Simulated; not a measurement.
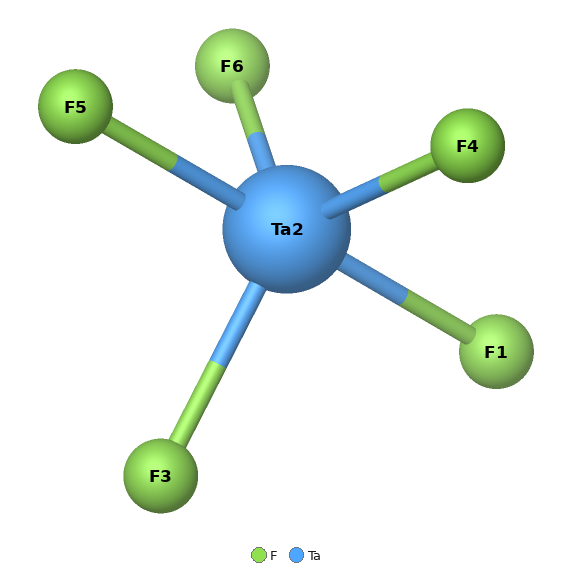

The atoms are numbered. The species is neutral and a spin singlet. The computed structure is the end point of a PBE-D4/def2-SVP optimisation. No frequency run is at hand to confirm it as a minimum.

Question: Describe the coordination of atom 2.

Answer: Ta2 has 5 neighbours (F1 at 1.90, F3 at 1.87, F4 at 1.87, F5 at 1.90, F6 at 1.87 Å); the arrangement is trigonal bipyramidal.

Timing: a run of the calculation behind this (6 atoms in its input) took 18 s of wall time on 4 threads of Intel Xeon Platinum 8488C. The host was shared, and the program was a development build.
